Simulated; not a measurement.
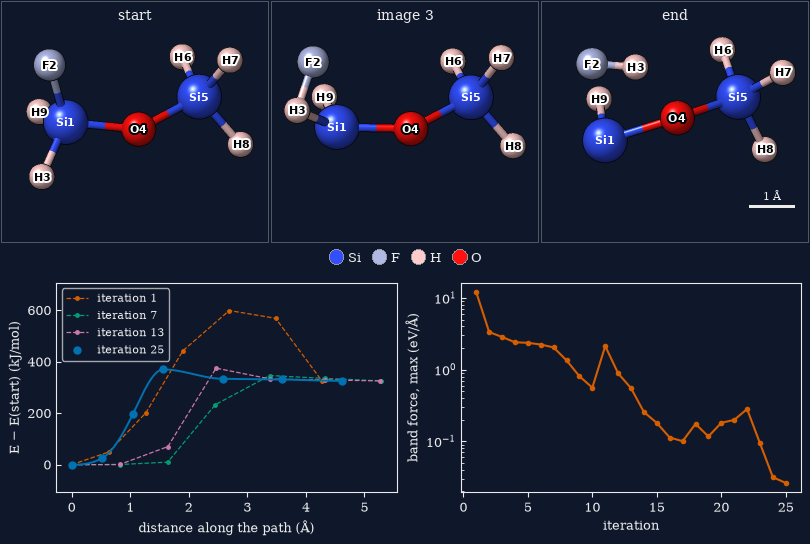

A nudged-elastic-band calculation for Si₂H₅OF. Images are numbered from 0 (start) to 6 (end). The plot follows the band through its iterations. Style: ball-and-stick. Shown from a free direction.

Computed with RKS PBE0-D4/6-31G* in the program. Settings: 5 movable images; climbing image; force threshold 0.03 eV/Å; iteration limit 60; starting path through a guess of the saddle point.

**Did the band converge, and can the barrier be trusted?**

The result is final at these settings. The band converged in 25 iterations. The largest component of the band force went from 12 to 0.026 eV/Å. The climbing image converged on the top of the path. Its vibrational analysis gives one imaginary mode (1131i cm⁻¹), as a transition state must have. The first iteration put the highest image at 598.9 kJ/mol. The energy climbs by 370.1 kJ/mol to image 3 and then falls by 44.6 kJ/mol, so the end point sits at +325.5 kJ/mol.

Cost: 6.1 min on 1 thread of Arm Neoverse V2 (shared host), peak memory 0.17 GiB.
